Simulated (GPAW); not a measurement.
# Electron bands of SnSe₂

A single layer of SnSe₂ with a hexagonal cell, 3.4 Å from its lowest to its highest nuclei; a = 3.789 Å in the plane. The bands below were calculated in GPAW with the PBE functional (a plane-wave cutoff of 450 eV). Dots are the computed points. Zero is the top of the valence band.

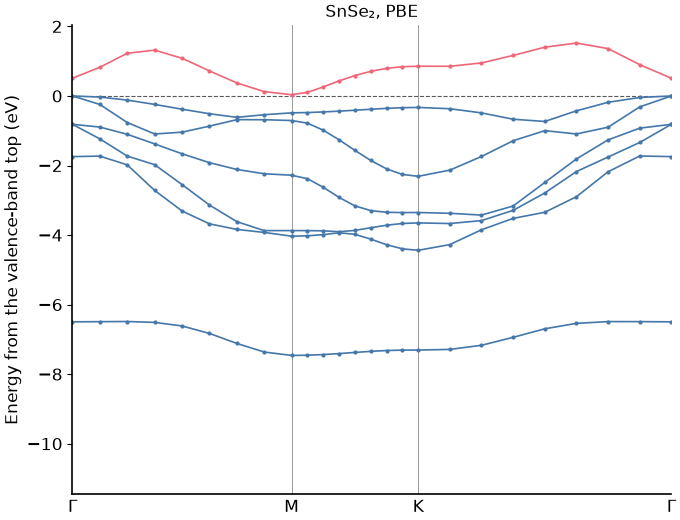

**Where on the path does the valence band peak?** At Γ.

**Where does the lowest empty state lie?** At M.

**Is the gap on this path direct, and how large is it?** Indirect, 0.04 eV; the smallest vertical gap is 0.51 eV.

Spin–orbit coupling is left out.

Measured cost of this study's runs, whether or not they are used above (GPAW, PBE, SnSe2, 3 atoms, cutoff 450 eV), all on 4 MPI ranks of Arm Neoverse V1, shared host:

| run | k-mesh | wall time |
| --- | --- | --- |
| SCF | 9×9×1 | 6.8 s |
| bands | – | 9.8 s |

Each time is that of one step. Some steps read the files of earlier runs, which need not all be listed here.
